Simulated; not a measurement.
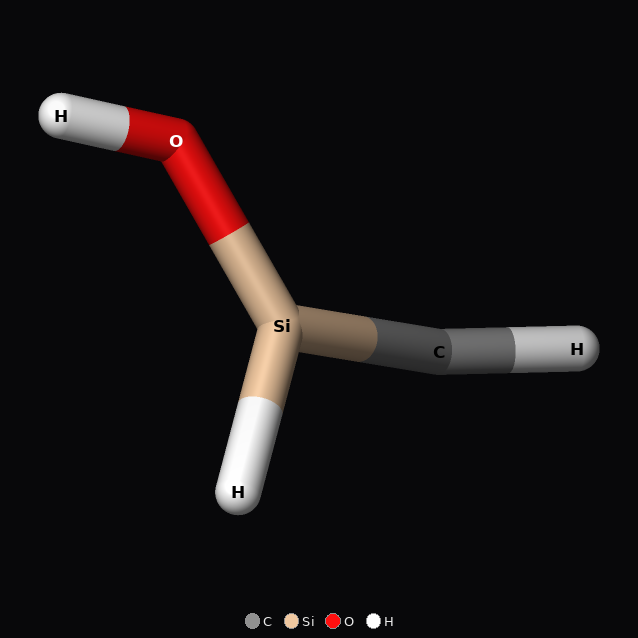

The species has charge +1 and is a spin singlet. The computed structure is the end point of a PBE0-D4/def2-TZVP optimisation. No frequency run is at hand to confirm it as a minimum. Method: RKS PBE0-D4/def2-TZVPP.

What does the calculation give?

The species is CH3OSi(+) (`[H]/[C+]=[SiH]/O`).
- HOMO energy (Kohn–Sham orbital): −13.62 eV
- LUMO energy (Kohn–Sham orbital): −10.83 eV
- HOMO–LUMO gap: 2.79 eV

Timing: the PBE0-D4/def2-TZVPP run behind this (6 atoms in its input) needed 1.6 s of wall time on 2 threads of Arm Neoverse V2. The host was shared, and the program was a development build.
